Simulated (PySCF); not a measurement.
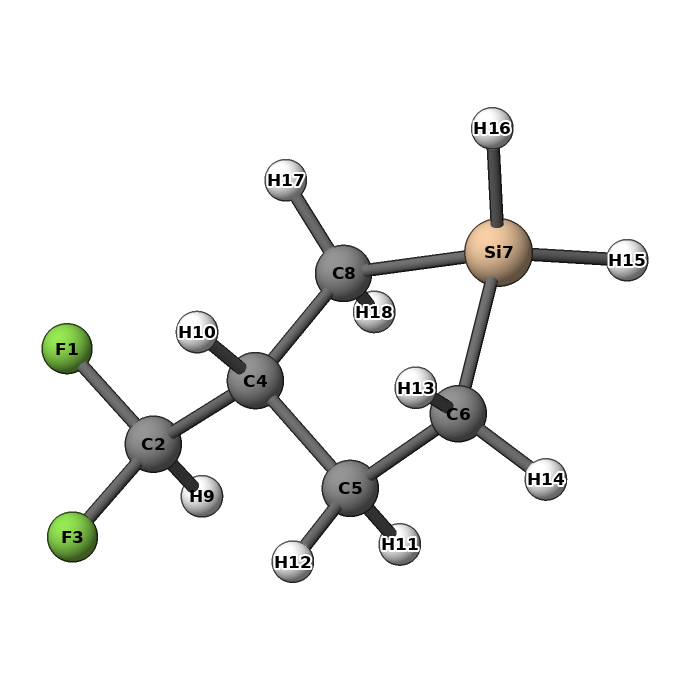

The questions are on Hirshfeld charges. The geometry was computed by an optimisation with GFN2-xTB. No frequency run is at hand to confirm it as a minimum. Level of theory: PBE0/pcSseg-1, gas phase (PySCF 2.14.0).

Question: Which atom carries the highest charge (most positive or least negative)?

Answer: Si7 (0.35 e).

Question: And the lowest?

Answer: C6, C8 (−0.16 e).

Give the Hirshfeld charges atom by atom.

```csv
atom,value (e)
F1,−0.11
C2,0.15
F3,−0.11
C4,−0.04
C5,−0.07
C6,−0.16
Si7,0.35
C8,−0.16
H9,0.04
H10,0.04
H11,0.04
H12,0.04
H13,0.04
H14,0.04
H15,−0.08
H16,−0.08
H17,0.04
H18,0.04
```

The geometry is semi-empirical. Around Si such bond lengths and angles can be off by a tenth of an ångström or more and by several degrees, and values that hang on the shape move with them.

The PBE0/pcSseg-1 NMR shielding run behind this (18 atoms in its input) took 92 s of wall time on one thread (processor not recorded).
